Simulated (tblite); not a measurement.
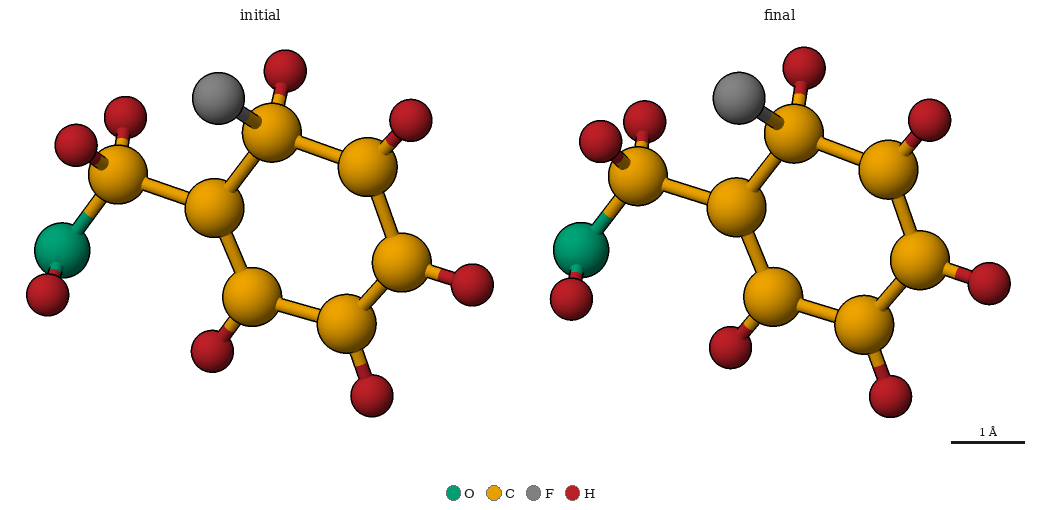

The structure of C7H8FO (multiplicity 2) before (left) and after (right) a relaxation, at one scale.

A ball-and-stick model, seen at a tilt.

Computed with tblite, GFN2-xTB geometry optimisation, gas phase. 

**Describe what moved and what it gained.**

After 37 geometry steps the energy has fallen by 29.7 kJ/mol. The atom that moves furthest after the best rigid fit is an H atom (0.083 Å). By element the largest moves are H 0.083 Å, C 0.049 Å, O 0.041 Å, F 0.039 Å. Among the contacts that change: C–C 1.438 → 1.356 Å, C–C 1.341 → 1.403 Å, C–C 1.448 → 1.399 Å, C–F 1.367 → 1.415 Å. Bond angles that change, for instance: F–C–H 106.5° → 102.4°, O–C–H 107.1° → 110.9°, C–C–H 119.8° → 116.2°. The run took 0.23 s on 1 thread of Arm Neoverse V1, with other jobs on the host.
